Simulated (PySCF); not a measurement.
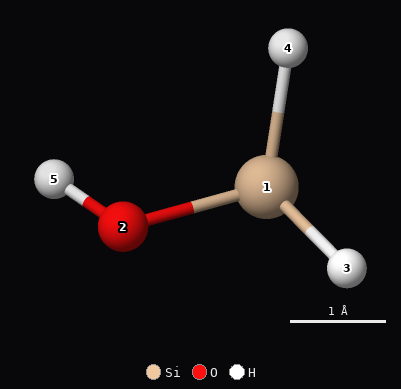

Fig. 1: The starting structure (ball-and-stick view, seen at a tilt; atoms are numbered from 1 in the order of the input).

# Run report: SiH$_{3}$O, geometry relaxation

- system: SiH$_{3}$O, multiplicity 2
- method: PBE0/def2-TZVP, UKS, dispersion D4 (PySCF 2.14.0)

Figures and captions count atoms from 1; the log counts them from 0 in places.

**The input (calc.py)**
```python
from pyscf import gto, dft
from pyscf.geomopt.geometric_solver import kernel as optimise

molecule = gto.Mole()
molecule.atom = 'mol.xyz'
molecule.spin = 1
molecule.basis = 'def2-tzvp'
molecule.verbose = 3
molecule.max_memory = 1860
molecule.build()

myscf = dft.UKS(molecule, xc='pbe0')
myscf = myscf.density_fit(auxbasis='def2-universal-jkfit')
myscf.disp = 'd4'
myscf.grids.level = 4
myscf.conv_tol = 1e-09
myscf.max_cycle = 100
converged, mol_eq = optimise(myscf, maxsteps=80)
print('converged:', converged)
print(mol_eq.tostring())

myscf.reset(mol_eq)
molecule = mol_eq
myscf.kernel()
e_final = myscf.e_tot
print('E = %.10f Eh' % e_final)
```

**File mol.xyz**
```
5
H3OSi
Si     0.051345     0.421706     0.077601
O      1.267359    -0.650808     0.194021
H      0.531993     1.379593    -0.924098
H     -0.232319     1.042361     1.407220
H      1.196956    -1.335671     0.861071
```

Launched with:
```bash
OMP_NUM_THREADS=1 python calc.py
```

**What the program printed**
```
[file] SyntaxWarning: invalid escape sequence '\W'
  S = {(paw_set(r)[0], bool(re.search(r"spin_orbit\W+true|paw_fr", str((r.get("files") or {}).get("input") or "")) or re.search("(?i)spin.orbit\W+(value\W+)?(true|yes)|value\W+spin-orbit", json.dumps(r.get("inputs"), default=str)))) for r in records}

#|     Arguments passed to driver run_optimizer():      |#
customengine              <pyscf.geomopt.geometric_solver.PySCFEngine object>
maxiter                   80
----------------------------------------------------------
Custom engine selected.
Bonds will be generated from interatomic distances less than 1.20 times sum of covalent radii
15 internal coordinates being used (instead of 15 Cartesians)
Internal coordinate system (atoms numbered from 1):
Distance 1-2
Distance 1-3
Distance 1-4
Distance 2-5
Angle 2-1-3
Angle 2-1-4
Angle 3-1-4
Angle 1-2-5
Dihedral 3-1-2-5
Dihedral 4-1-2-5
Translation-X 1-5
Translation-Y 1-5
Translation-Z 1-5
Rotation-A 1-5
Rotation-B 1-5
Rotation-C 1-5
<class 'geometric.internal.Distance'> : 4
<class 'geometric.internal.Angle'> : 4
<class 'geometric.internal.Dihedral'> : 2
<class 'geometric.internal.TranslationX'> : 1
<class 'geometric.internal.TranslationY'> : 1
<class 'geometric.internal.TranslationZ'> : 1
<class 'geometric.internal.RotationA'> : 1
<class 'geometric.internal.RotationB'> : 1
<class 'geometric.internal.RotationC'> : 1
> ===== Optimization Info: ====
> Job type: Energy minimization
> Maximum number of optimization cycles: 80
> Initial / maximum trust radius (Angstrom): 0.100 / 0.300
> Convergence Criteria:
> Will converge when all 5 criteria are reached:
>  |Delta-E| < 1.00e-06
>  RMS-Grad  < 3.00e-04
>  Max-Grad  < 4.50e-04
>  RMS-Disp  < 1.20e-03
>  Max-Disp  < 1.80e-03
> === End Optimization Info ===

Geometry optimization cycle 1
Cartesian coordinates (Angstrom)
 Atom        New coordinates             dX        dY        dZ
  Si   0.051345   0.421706   0.077601    0.000000  0.000000  0.000000
   O   1.267359  -0.650808   0.194021   -0.000000  0.000000  0.000000
   H   0.531993   1.379593  -0.924098    0.000000  0.000000  0.000000
   H  -0.232319   1.042361   1.407220    0.000000  0.000000  0.000000
   H   1.196956  -1.335671   0.861071   -0.000000  0.000000  0.000000

WARN: Mole.unit (angstrom) is changed to Bohr

WARN: HOMO -0.164505253170368 >= LUMO -0.164505253170375

converged SCF energy = -366.340288336918  <S^2> = 0.75214631  2S+1 = 2.0021452
--------------- DFUKS_Scanner gradients ---------------
         x                y                z
0 Si     0.0126103777    -0.0038143596    -0.0013596042
1 O    -0.0114450681     0.0134243162    -0.0027450451
2 H    -0.0005552255    -0.0072532237     0.0036560796
3 H     0.0002845707    -0.0023453990     0.0000207088
4 H    -0.0008912776    -0.0000009506     0.0004268577
----------------------------------------------
cycle 1: E = -366.340288337  dE = -366.34  norm(grad) = 0.0238118
Step    0 : Gradient = 1.065e-02/1.785e-02 (rms/max) Energy = -366.3402883369
Hessian Eigenvalues: 2.30000e-02 5.00000e-02 5.00000e-02 ... 1.84024e-01 4.65723e-01 5.57716e-01

Geometry optimization cycle 2
Cartesian coordinates (Angstrom)
 Atom        New coordinates             dX        dY        dZ
  Si   0.056329   0.419788   0.076887    0.004984 -0.001918 -0.000714
   O   1.276823  -0.677988   0.202023    0.009464 -0.027180  0.008002
   H   0.513495   1.415751  -0.930114   -0.018498  0.036158 -0.006016
   H  -0.239009   1.061178   1.397608   -0.006690  0.018817 -0.009612
   H   1.207518  -1.362097   0.869463    0.010562 -0.026426  0.008392
converged SCF energy = -366.341048571607  <S^2> = 0.75216406  2S+1 = 2.0021629
--------------- DFUKS_Scanner gradients ---------------
         x                y                z
0 Si     0.0033309968    -0.0003725653     0.0005486224
1 O    -0.0029519160     0.0019654991     0.0000557954
2 H    -0.0002001763    -0.0003457358    -0.0011100365
3 H    -0.0006246961    -0.0007150277     0.0005360531
4 H     0.0004558793    -0.0005225882    -0.0000342500
----------------------------------------------
cycle 2: E = -366.341048572  dE = -0.000760235  norm(grad) = 0.00521327
Step    1 : Displace = 2.821e-02/4.118e-02 (rms/max) Trust = 1.000e-01 (=) Grad = 2.331e-03/3.547e-03 (rms/max) E (change) = -366.3410485716 (-7.602e-04) Quality = 1.066
Hessian Eigenvalues: 2.29658e-02 4.99996e-02 5.00000e-02 ... 1.99512e-01 4.18363e-01 5.57758e-01

Geometry optimization cycle 3
Cartesian coordinates (Angstrom)
 Atom        New coordinates             dX        dY        dZ
  Si   0.046655   0.412135   0.072458   -0.009674 -0.007653 -0.004429
   O   1.277948  -0.681044   0.200027    0.001125 -0.003056 -0.001996
   H   0.514271   1.419452  -0.918764    0.000776  0.003701  0.011350
   H  -0.233244   1.065295   1.389946    0.005765  0.004116 -0.007662
   H   1.208930  -1.359803   0.872426    0.001412  0.002294  0.002963
converged SCF energy = -366.341109013457  <S^2> = 0.75217318  2S+1 = 2.002172
--------------- DFUKS_Scanner gradients ---------------
         x                y                z
0 Si    -0.0004513540    -0.0001763179    -0.0000236399
1 O    -0.0004568923     0.0001441285     0.0006825073
2 H     0.0002753846     0.0001748961    -0.0002165156
3 H     0.0002446145    -0.0001047085    -0.0000566232
4 H     0.0003950730    -0.0000268876    -0.0003879459
----------------------------------------------
cycle 3: E = -366.341109013  dE = -6.04419e-05  norm(grad) = 0.00121051
Step    2 : Displace = 9.531e-03/1.303e-02 (rms/max) Trust = 1.414e-01 (+) Grad = 5.414e-04/8.339e-04 (rms/max) E (change) = -366.3411090135 (-6.044e-05) Quality = 0.960
Hessian Eigenvalues: 2.26549e-02 4.99912e-02 5.00000e-02 ... 1.95894e-01 4.15565e-01 5.59739e-01

Geometry optimization cycle 4
Cartesian coordinates (Angstrom)
 Atom        New coordinates             dX        dY        dZ
  Si   0.049136   0.411811   0.072759    0.002481 -0.000324  0.000302
   O   1.279649  -0.683182   0.198270    0.001701 -0.002138 -0.001757
   H   0.512482   1.420041  -0.918001   -0.001789  0.000589  0.000763
   H  -0.234024   1.065693   1.389585   -0.000780  0.000399 -0.000361
   H   1.206919  -1.358944   0.873612   -0.002010  0.000859  0.001185
converged SCF energy = -366.341115744169  <S^2> = 0.75217347  2S+1 = 2.0021723
--------------- DFUKS_Scanner gradients ---------------
         x                y                z
0 Si    -0.0000577648     0.0000176281    -0.0000778407
1 O    -0.0001935044    -0.0000647555     0.0003516519
2 H     0.0000250692     0.0000191209    -0.0000107093
3 H     0.0000244518     0.0000485260    -0.0000184466
4 H     0.0002088098    -0.0000099089    -0.0002470761
----------------------------------------------
cycle 4: E = -366.341115744  dE = -6.73071e-06  norm(grad) = 0.000533058
Step    3 : Displace = 2.365e-03/3.235e-03 (rms/max) Trust = 2.000e-01 (+) Grad = 2.384e-04/4.066e-04 (rms/max) E (change) = -366.3411157442 (-6.731e-06) Quality = 1.318
Hessian Eigenvalues: 2.02720e-02 4.98961e-02 5.00000e-02 ... 2.05127e-01 4.17492e-01 5.54075e-01

Geometry optimization cycle 5
Cartesian coordinates (Angstrom)
 Atom        New coordinates             dX        dY        dZ
  Si   0.050097   0.411238   0.072344    0.000961 -0.000573 -0.000416
   O   1.280292  -0.684465   0.196651    0.000643 -0.001283 -0.001619
   H   0.511868   1.420494  -0.917750   -0.000614  0.000453  0.000251
   H  -0.233375   1.063991   1.389701    0.000650 -0.001703  0.000116
   H   1.204648  -1.356781   0.875495   -0.002272  0.002163  0.001884
converged SCF energy = -366.341117683558  <S^2> = 0.75217423  2S+1 = 2.002173
--------------- DFUKS_Scanner gradients ---------------
         x                y                z
0 Si     0.0000922790    -0.0000448722    -0.0000042261
1 O    -0.0000380452     0.0000402900     0.0000481158
2 H    -0.0000373806    -0.0000190007     0.0000387575
3 H    -0.0000243376     0.0000679375    -0.0000205673
4 H     0.0000145211    -0.0000340097    -0.0000645560
----------------------------------------------
cycle 5: E = -366.341117684  dE = -1.93939e-06  norm(grad) = 0.000174238
Step    4 : Displace = 2.149e-03/3.589e-03 (rms/max) Trust = 2.828e-01 (+) Grad = 7.792e-05/1.027e-04 (rms/max) E (change) = -366.3411176836 (-1.939e-06) Quality = 1.217
Hessian Eigenvalues: 1.51058e-02 4.96631e-02 5.00000e-02 ... 2.11201e-01 4.20725e-01 5.54396e-01

Geometry optimization cycle 6
Cartesian coordinates (Angstrom)
 Atom        New coordinates             dX        dY        dZ
  Si   0.050012   0.411040   0.071852   -0.000084 -0.000198 -0.000492
   O   1.279882  -0.685227   0.195824   -0.000410 -0.000761 -0.000827
   H   0.512034   1.420711  -0.917827    0.000166  0.000216 -0.000077
   H  -0.232752   1.062491   1.389981    0.000623 -0.001500  0.000280
   H   1.203754  -1.355426   0.876821   -0.000894  0.001355  0.001326
converged SCF energy = -366.341118116347  <S^2> = 0.75217484  2S+1 = 2.0021737
--------------- DFUKS_Scanner gradients ---------------
         x                y                z
0 Si     0.0000559001    -0.0000562262     0.0000221509
1 O     0.0000326938     0.0000706136    -0.0000210196
2 H    -0.0000257603    -0.0000097799     0.0000157154
3 H    -0.0000092918     0.0000384298    -0.0000120414
4 H    -0.0000463728    -0.0000328088    -0.0000073662
----------------------------------------------
cycle 6: E = -366.341118116  dE = -4.32789e-07  norm(grad) = 0.000138814
Step    5 : Displace = 1.309e-03/2.100e-03 (rms/max) Trust = 3.000e-01 (+) Grad = 6.208e-05/8.232e-05 (rms/max) E (change) = -366.3411181163 (-4.328e-07) Quality = 1.378
Hessian Eigenvalues: 7.43279e-03 4.93876e-02 5.00000e-02 ... 1.95720e-01 4.21786e-01 5.58749e-01

Geometry optimization cycle 7
Cartesian coordinates (Angstrom)
 Atom        New coordinates             dX        dY        dZ
  Si   0.049583   0.410921   0.071275   -0.000429 -0.000119 -0.000576
   O   1.278751  -0.686373   0.194866   -0.001131 -0.001146 -0.000958
   H   0.512536   1.420847  -0.917865    0.000502  0.000136 -0.000038
   H  -0.232193   1.060881   1.390321    0.000559 -0.001610  0.000340
   H   1.203276  -1.354101   0.878399   -0.000478  0.001325  0.001578
converged SCF energy = -366.341118413801  <S^2> = 0.7521756  2S+1 = 2.0021744
--------------- DFUKS_Scanner gradients ---------------
         x                y                z
0 Si    -0.0000236636    -0.0000169514     0.0000276739
1 O     0.0000894836     0.0000510386    -0.0000344751
2 H    -0.0000045782    -0.0000014905    -0.0000129050
3 H     0.0000101220     0.0000000287    -0.0000011966
4 H    -0.0000638548    -0.0000225720     0.0000181395
----------------------------------------------
cycle 7: E = -366.341118414  dE = -2.97454e-07  norm(grad) = 0.000136468
Step    6 : Displace = 1.478e-03/2.222e-03 (rms/max) Trust = 3.000e-01 (=) Grad = 6.103e-05/1.086e-04 (rms/max) E (change) = -366.3411184138 (-2.975e-07) Quality = 1.278
Hessian Eigenvalues: 4.05938e-03 4.91800e-02 5.00000e-02 ... 2.22079e-01 4.21313e-01 5.57985e-01

Geometry optimization cycle 8
Cartesian coordinates (Angstrom)
 Atom        New coordinates             dX        dY        dZ
  Si   0.049038   0.410798   0.070814   -0.000545 -0.000123 -0.000461
   O   1.277203  -0.687770   0.193944   -0.001548 -0.001397 -0.000922
   H   0.513155   1.420847  -0.917736    0.000619 -0.000000  0.000130
   H  -0.231922   1.059693   1.390547    0.000271 -0.001188  0.000226
   H   1.203209  -1.353166   0.879884   -0.000067  0.000935  0.001485
converged SCF energy = -366.341118603315  <S^2> = 0.75217623  2S+1 = 2.002175
--------------- DFUKS_Scanner gradients ---------------
         x                y                z
0 Si    -0.0000648144     0.0000216473     0.0000194371
1 O     0.0000961100     0.0000114150    -0.0000179066
2 H     0.0000084677     0.0000008208    -0.0000251743
3 H     0.0000154325    -0.0000204871     0.0000061832
4 H    -0.0000472210    -0.0000035671     0.0000144096
----------------------------------------------
cycle 8: E = -366.341118603  dE = -1.89514e-07  norm(grad) = 0.000136337
Step    7 : Displace = 1.364e-03/1.975e-03 (rms/max) Trust = 3.000e-01 (=) Grad = 6.097e-05/9.843e-05 (rms/max) E (change) = -366.3411186033 (-1.895e-07) Quality = 1.201
Hessian Eigenvalues: 2.78903e-03 4.87925e-02 4.99998e-02 ... 2.24415e-01 4.28220e-01 5.55688e-01

Geometry optimization cycle 9
Cartesian coordinates (Angstrom)
 Atom        New coordinates             dX        dY        dZ
  Si   0.048502   0.410612   0.070539   -0.000536 -0.000186 -0.000276
   O   1.275572  -0.689203   0.193216   -0.001632 -0.001433 -0.000728
   H   0.513700   1.420722  -0.917437    0.000545 -0.000125  0.000299
   H  -0.231917   1.059048   1.390613    0.000005 -0.000645  0.000066
   H   1.203328  -1.352765   0.881077    0.000119  0.000400  0.001193
converged SCF energy = -366.341118698324  <S^2> = 0.75217669  2S+1 = 2.0021755
--------------- DFUKS_Scanner gradients ---------------
         x                y                z
0 Si    -0.0000627015     0.0000439895     0.0000045694
1 O     0.0000619241    -0.0000163072    -0.0000016149
2 H     0.0000107363    -0.0000003428    -0.0000175466
3 H     0.0000099930    -0.0000210563     0.0000047848
4 H    -0.0000114943     0.0000033106     0.0000064465
----------------------------------------------
cycle 9: E = -366.341118698  dE = -9.5009e-08  norm(grad) = 0.000105663
```

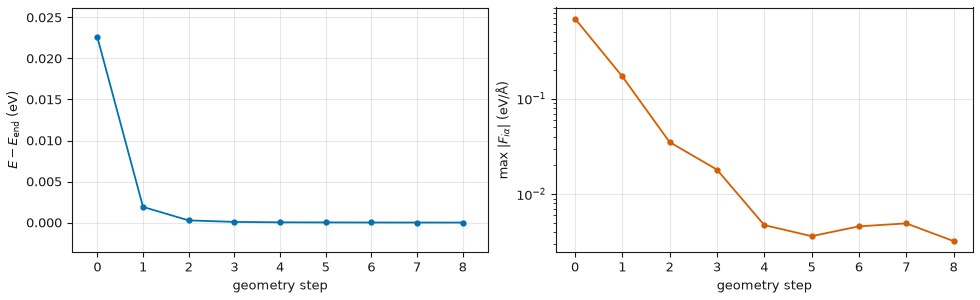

Fig. 2: Progress of the relaxation, step by step (steps are counted from 0).

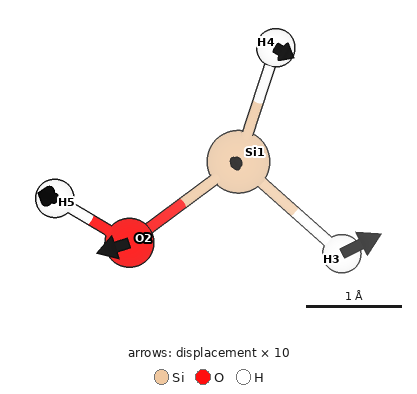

Fig. 3: The starting structure with the displacements as black arrows, magnified 10 times (ball-and-stick view, seen at a tilt). The two geometries are laid on each other by the best rigid fit. The energy falls by 0.023 eV in 8 geometry steps. The largest force component goes from 0.69 to 0.0032 eV/Å. The atom that moves furthest after the best rigid fit is H3 (0.047 Å). By element the largest moves are H 0.047 Å, O 0.037 Å, Si 0.012 Å. Among the contacts that change: Si1–O2 1.626 → 1.652 Å, Si1–H3 1.467 → 1.488 Å. Among the angles that change: H3–Si1–H4 113.5° → 110.5°, O2–Si1–H3 103.6° → 105.6°. (Atoms are counted from 1 in the order of the input.)

```
Step    8 : Displace = 1.114e-03/1.661e-03 (rms/max) Trust = 3.000e-01 (=) Grad = 4.725e-05/7.673e-05 (rms/max) E (change) = -366.3411186983 (-9.501e-08) Quality = 0.885
Hessian Eigenvalues: 2.78903e-03 4.87925e-02 4.99998e-02 ... 2.24415e-01 4.28220e-01 5.55688e-01
Converged! =D

converged: True
Si          0.04850223        0.41061156        0.07053865
O           1.27557159       -0.68920313        0.19321582
H           0.51369968        1.42072219       -0.91743656
H          -0.23191652        1.05904838        1.39061320
H           1.20332775       -1.35276529        0.88107694

WARN: HOMO -0.166693106263686 >= LUMO -0.166693106263679

converged SCF energy = -366.341118698324  <S^2> = 0.75217673  2S+1 = 2.0021755
E = -366.3411186983 Eh
```

**Trajectory as extended XYZ (Å, eV, eV/Å), 9 frames, from step=0 to step=8**
```
5
Properties=species:S:1:pos:R:3:forces:R:3 step=0 energy=-9968.62708
Si    0.0513    0.4217    0.0776   -0.6485   0.1961   0.0699
O     1.2674   -0.6508    0.1940    0.5885  -0.6903   0.1412
H     0.5320    1.3796   -0.9241    0.0286   0.3730  -0.1880
H    -0.2323    1.0424    1.4072   -0.0146   0.1206  -0.0011
H     1.1970   -1.3357    0.8611    0.0458   0.0000  -0.0220
5
Properties=species:S:1:pos:R:3:forces:R:3 step=1 energy=-9968.64777
Si    0.0563    0.4198    0.0769   -0.1713   0.0192  -0.0282
O     1.2768   -0.6780    0.2020    0.1518  -0.1011  -0.0029
H     0.5135    1.4158   -0.9301    0.0103   0.0178   0.0571
H    -0.2390    1.0612    1.3976    0.0321   0.0368  -0.0276
H     1.2075   -1.3621    0.8695   -0.0234   0.0269   0.0018
5
Properties=species:S:1:pos:R:3:forces:R:3 step=2 energy=-9968.64942
Si    0.0467    0.4121    0.0725    0.0232   0.0091   0.0012
O     1.2779   -0.6810    0.2000    0.0235  -0.0074  -0.0351
H     0.5143    1.4195   -0.9188   -0.0142  -0.0090   0.0111
H    -0.2332    1.0653    1.3899   -0.0126   0.0054   0.0029
H     1.2089   -1.3598    0.8724   -0.0203   0.0014   0.0199
5
Properties=species:S:1:pos:R:3:forces:R:3 step=3 energy=-9968.64960
Si    0.0491    0.4118    0.0728    0.0030  -0.0009   0.0040
O     1.2796   -0.6832    0.1983    0.0100   0.0033  -0.0181
H     0.5125    1.4200   -0.9180   -0.0013  -0.0010   0.0006
H    -0.2340    1.0657    1.3896   -0.0013  -0.0025   0.0009
H     1.2069   -1.3589    0.8736   -0.0107   0.0005   0.0127
5
Properties=species:S:1:pos:R:3:forces:R:3 step=4 energy=-9968.64965
Si    0.0501    0.4112    0.0723   -0.0047   0.0023   0.0002
O     1.2803   -0.6845    0.1967    0.0020  -0.0021  -0.0025
H     0.5119    1.4205   -0.9177    0.0019   0.0010  -0.0020
H    -0.2334    1.0640    1.3897    0.0013  -0.0035   0.0011
H     1.2046   -1.3568    0.8755   -0.0007   0.0017   0.0033
5
Properties=species:S:1:pos:R:3:forces:R:3 step=5 energy=-9968.64966
Si    0.0500    0.4110    0.0719   -0.0029   0.0029  -0.0011
O     1.2799   -0.6852    0.1958   -0.0017  -0.0036   0.0011
H     0.5120    1.4207   -0.9178    0.0013   0.0005  -0.0008
H    -0.2328    1.0625    1.3900    0.0005  -0.0020   0.0006
H     1.2038   -1.3554    0.8768    0.0024   0.0017   0.0004
5
Properties=species:S:1:pos:R:3:forces:R:3 step=6 energy=-9968.64967
Si    0.0496    0.4109    0.0713    0.0012   0.0009  -0.0014
O     1.2788   -0.6864    0.1949   -0.0046  -0.0026   0.0018
H     0.5125    1.4208   -0.9179    0.0002   0.0001   0.0007
H    -0.2322    1.0609    1.3903   -0.0005   0.0000   0.0001
H     1.2033   -1.3541    0.8784    0.0033   0.0012  -0.0009
5
Properties=species:S:1:pos:R:3:forces:R:3 step=7 energy=-9968.64968
Si    0.0490    0.4108    0.0708    0.0033  -0.0011  -0.0010
O     1.2772   -0.6878    0.1939   -0.0049  -0.0006   0.0009
H     0.5132    1.4208   -0.9177   -0.0004   0.0000   0.0013
H    -0.2319    1.0597    1.3905   -0.0008   0.0011  -0.0003
H     1.2032   -1.3532    0.8799    0.0024   0.0002  -0.0007
5
Properties=species:S:1:pos:R:3:forces:R:3 step=8 energy=-9968.64968
Si    0.0485    0.4106    0.0705    0.0032  -0.0023  -0.0002
O     1.2756   -0.6892    0.1932   -0.0032   0.0008   0.0001
H     0.5137    1.4207   -0.9174   -0.0006   0.0000   0.0009
H    -0.2319    1.0590    1.3906   -0.0005   0.0011  -0.0002
H     1.2033   -1.3528    0.8811    0.0006  -0.0002  -0.0003
```

**Results in brief**

| quantity | value |
| --- | --- |
| outcome | converged |
| total energy | −366.341119 hartree |
| dispersion energy | −0.001701 hartree |
| basis functions | 86 |
| ⟨S²⟩ | 0.752 |
| dipole moment | 1.37 D |
| hardware | 1 thread of Arm Neoverse V1, 112 GiB of memory available, shared host |
| wall time | 1.7 min |
| peak memory | 0.83 GiB |
